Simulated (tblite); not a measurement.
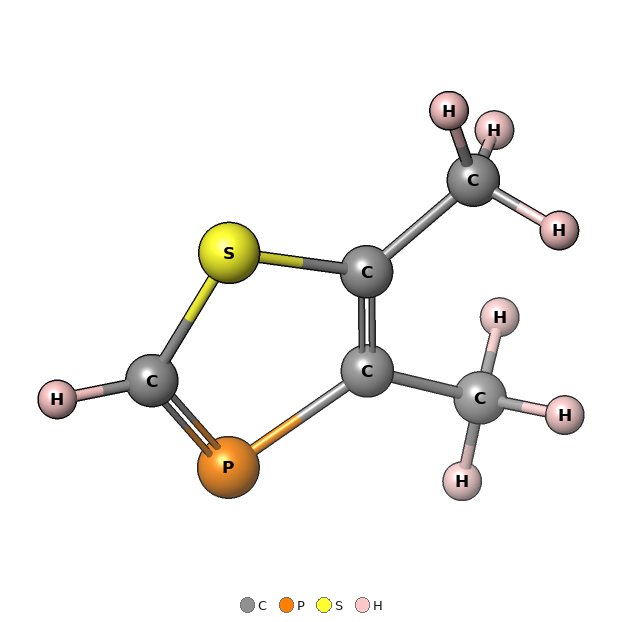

Depth is shown by fading: the farther an atom, the more it takes the colour of the background. The computed structure is the end point of a GFN2-xTB optimisation. A GFN2-xTB frequency run at this geometry shows a minimum.

List the symmetry elements and name the point group.

It has 1 mirror plane, so the point group is Cs. The group has 2 operations. The geometry is achiral, and symmetry allows a dipole moment.

Cost: the GFN2-xTB harmonic vibrations run behind this (14 atoms in its input) took 0.36 s on one thread of Arm Neoverse V2, with a peak memory of 0.18 GiB. The host was shared with other jobs.
